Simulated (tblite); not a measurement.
## Run report: AlSiH4OF, energy and gradient calculation

AlSiH4OF, SMILES [F][AlH][O][SiH3], computed with GFN2-xTB, R-SCC (tblite 0.8.0).

The geometry comes from this level: GFN2-xTB.

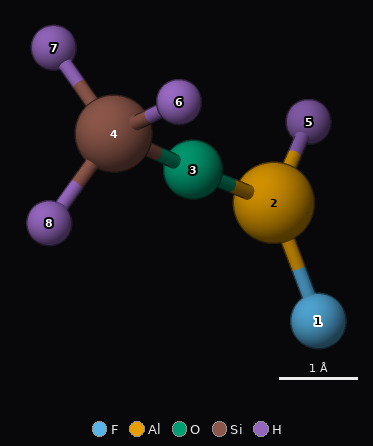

Figure 1. The structure (ball-and-stick view, seen at a tilt; atoms are numbered from 1 in the order of the input). Sticks mark near contacts.

**The input (job.py)**
```python
# GFN2-xTB energy and gradient
import json
import numpy as np
from tblite.interface import Calculator

symbols = ["F", "Al", "O", "Si", "H", "H", "H", "H"]
numbers = np.array([9, 13, 8, 14, 1, 1, 1, 1])
positions = np.array([  # bohr
    [-3.016986, -3.900829, 2.978454],
    [-1.410435, -1.237241, 2.860327],
    [-0.117824, -0.131638, 0.217659],
    [1.174956, 1.032565, -2.351537],
    [-1.121836, 0.245967, 5.253458],
    [-0.760671, 2.621882, -3.522204],
    [3.366755, 2.488713, -1.504940],
    [1.886022, -1.119436, -3.931235],
])

xtb = Calculator("GFN2-xTB", numbers, positions, charge=0, uhf=0)
xtb.set("temperature", 8000 * 3.166811563e-6)
wfn = xtb.singlepoint()

print(f"total energy: {wfn.get('energy') * 27.211386:.8f} eV")
eps = np.atleast_2d(wfn.get("orbital-energies")) * 27.211386
occ = np.atleast_2d(wfn.get("orbital-occupations"))
filled = occ.sum(axis=0) if eps.shape[0] == 1 else occ[0]
homo = np.nonzero(filled > 0.5)[0].max()
print(f"HOMO {eps[0, homo]:.4f} eV")
if homo + 1 < eps.shape[1]:
    print(f"LUMO {eps[0, homo + 1]:.4f} eV, gap {eps[0, homo + 1] - eps[0, homo]:.4f} eV")
mu = wfn.get("dipole") * 2.541746
print(f"dipole: {np.linalg.norm(mu):.4f} D, components " + " ".join(f"{c:.4f}" for c in mu))
q = wfn.get("charges")
g = wfn.get("gradient")
print("atom     charge      dE/dx        dE/dy        dE/dz   (Eh/bohr)")
for i, s in enumerate(symbols):
    print(f"{s:<2}{i + 1:<3} {q[i]:9.4f} {g[i, 0]:12.7f} {g[i, 1]:12.7f} {g[i, 2]:12.7f}")
print(f"gradient norm {np.linalg.norm(g):.6f} Eh/bohr")
out = {k: np.asarray(wfn.get(k)).tolist() for k in ("energy", "gradient", "charges", "dipole", "orbital-energies", "orbital-occupations")}
out.update(symbols=symbols, positions=(positions * 0.529177210903).tolist())
json.dump(out, open("results.json", "w"))
```

Hardware: 1 thread of AMD EPYC (Zen 5), 16 GiB of memory available, shared host.

Launch command:
```bash
python job.py
```

**What the program printed**
```
------------------------------------------------------------
  cycle        total energy    energy error   density error
------------------------------------------------------------
      1     -13.57199978346  -1.3649552E+01   5.8863422E-01
      2     -13.83917249985  -2.6717272E-01   3.7798060E-01
      3     -13.85399508404  -1.4822584E-02   9.9167900E-02
      4     -13.85938805846  -5.3929744E-03   5.0216721E-02
      5     -13.86072759690  -1.3395384E-03   1.9848698E-02
      6     -13.86081973773  -9.2140830E-05   5.3344009E-03
      7     -13.86083036745  -1.0629717E-05   3.1066526E-03
      8     -13.86083409094  -3.7234921E-06   2.1889350E-03
      9     -13.86084162892  -7.5379739E-06   7.5142653E-04
     10     -13.86084225151  -6.2259519E-07   3.3094773E-04
     11     -13.86084247839  -2.2687553E-07   1.5913779E-04
     12     -13.86084252679  -4.8404788E-08   3.7206831E-05
     13     -13.86084252691  -1.1339196E-10   1.5110067E-05
------------------------------------------------------------

 total:                                   0.002 sec
total energy: -377.17273628 eV
HOMO -11.6434 eV
LUMO -6.6864 eV, gap 4.9571 eV
dipole: 2.1983 D, components 1.1867 1.5949 -0.9386
atom     charge      dE/dx        dE/dy        dE/dz   (Eh/bohr)
F 1     -0.2560    0.0014471    0.0025340   -0.0000247
Al2      0.4626    0.0010530    0.0006984   -0.0021624
O 3     -0.4312   -0.0029991   -0.0025097    0.0057340
Si4      0.5187    0.0013677    0.0010286   -0.0024208
H 5     -0.0840   -0.0003812   -0.0014010   -0.0019562
H 6     -0.0719    0.0004564   -0.0005117    0.0004807
H 7     -0.0716   -0.0007188   -0.0004825   -0.0001908
H 8     -0.0666   -0.0002251    0.0006439    0.0005402
gradient norm 0.008940 Eh/bohr
```

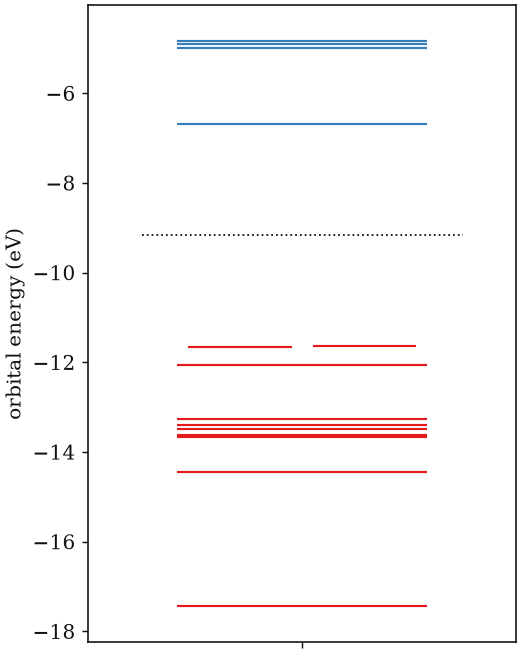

Figure 2. Orbital energies near the frontier; the dotted line parts filled from empty levels, and levels within 0.02 eV of each other stand side by side. Highest filled −11.64 eV, lowest empty −6.69 eV, 4.95 eV apart.

**Summary**

| quantity | value |
| --- | --- |
| outcome | converged |
| total energy | −13.860843 hartree |
| basis functions | 30 |
| largest force | 0.357 eV/Å |
| HOMO | −11.64 eV |
| LUMO | −6.69 eV |
| dipole moment | 2.20 D |
| peak memory | 0.11 GiB |

**Notes**

Settings noted for this run: electronic_temperature. These settings are looser than, or depart from, a standard set-up, so the numbers are not reference values for this system.

The tblite run behind this (8 atoms in its input) took 0.08 s of wall time on one thread of AMD EPYC 9R45 (Zen 5). The machine was shared with other jobs, which can slow a run.
